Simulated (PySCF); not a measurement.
C3H6F3NSi (SMILES FC(F)(F)C/C=N\[SiH3])

```xyz
14

F    -1.7906    1.4792   -0.5683
C    -2.0578    0.5936    0.3958
F    -2.9416   -0.2806   -0.0980
F    -2.6543    1.2479    1.3931
C    -0.8031   -0.0956    0.8698
C    -0.1168   -0.8773   -0.2243
N     1.1129   -0.8913   -0.4967
Si    2.5003   -0.0538    0.1546
H    -1.1020   -0.7903    1.6725
H    -0.1369    0.6613    1.3066
H    -0.8022   -1.5163   -0.8162
H     3.4077   -1.0928    0.7195
H     2.2120    0.9591    1.2273
H     3.1654    0.6386   -0.9840
```

Geometry: PBE0-D3(BJ)/def2-SVP.

These are results of PySCF 2.14.0, PBE0/pcSseg-1, SCF density, gas phase, non-relativistic, not measurements.

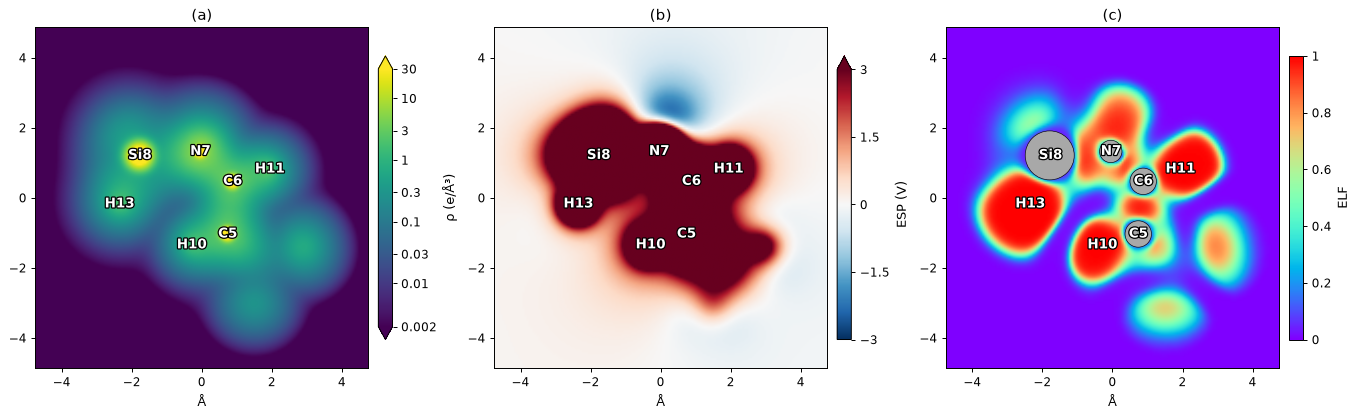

Figure 1. (a) electron density; (b) molecular electrostatic potential; (c) electron localisation function on the plane of atoms C5, C6 and H11. Grey discs cover the atomic cores in the ELF map.

Q: Interpret the plot.

A: The section cuts through C, N, Si and H sites.
C–N (1.26 Å): the density is about 2.8 e/Å³ at the midpoint; the ELF peaks at about 0.90 between the atoms: a multiple bond.
C–C (1.51 Å): the density is about 1.7 e/Å³ at the midpoint; the ELF peaks at about 0.95 between the atoms, as expected for a covalent bond.
Si–N (1.75 Å): ρ at the midpoint is about 1 e/Å³; the ELF peaks at about 0.90 between the atoms (a polar covalent bond).
C–H (1.10 Å): ρ is about 2 e/Å³ halfway; the ELF climbs to about 1 towards the hydrogen, as it does in any bond to H; an ordinary covalent bond to hydrogen.
Si–H (1.50 Å): the density is about 0.77 e/Å³ at the midpoint; the ELF climbs to about 1 towards the hydrogen.
The ELF also peaks beside F3 and N7, away from the bonds: lone-pair regions.
In this plane, outside the dense part of the molecule, the potential is most negative (−2.2 V) near N7.

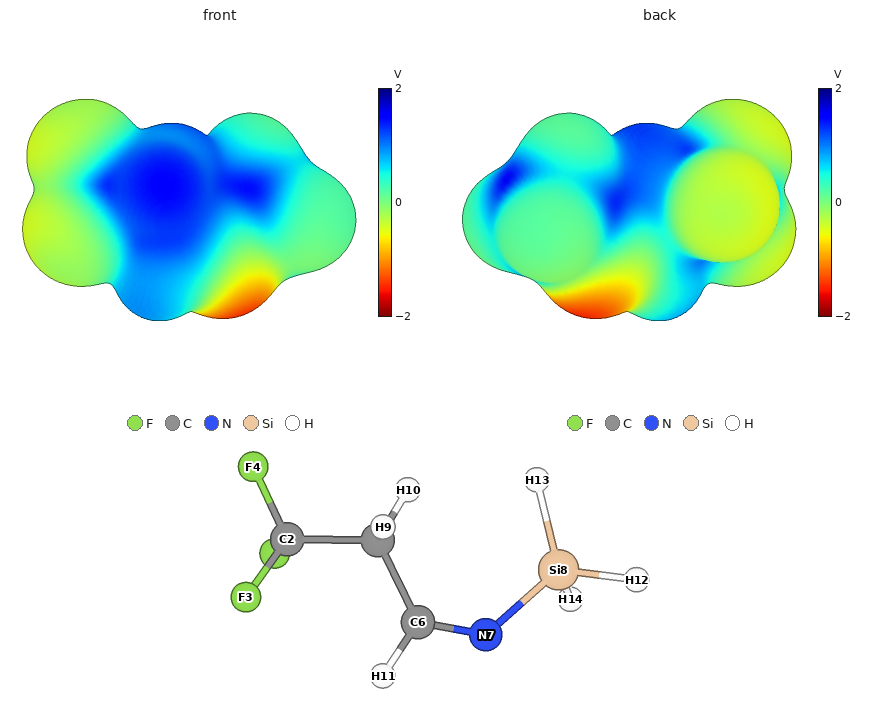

Figure 2. The molecular electrostatic potential painted on the density surface at 0.002 e/bohr³, seen from the front and from behind; red is negative and blue positive. The bare structure is drawn below in the same view.

Q: Where is the surface potential most negative and most positive?

A: The most negative region (about −1.4 V) lies over N7, the most positive (about +1.5 V) over Si8 and H9. N7 is a likely acceptor of a hydrogen bond.

The PBE0/pcSseg-1 NMR shielding run behind this (14 atoms in its input) took 38 s on one thread of Intel Xeon Platinum 8259CL, with a peak memory of 0.82 GiB. The host was shared, so the time is rough.
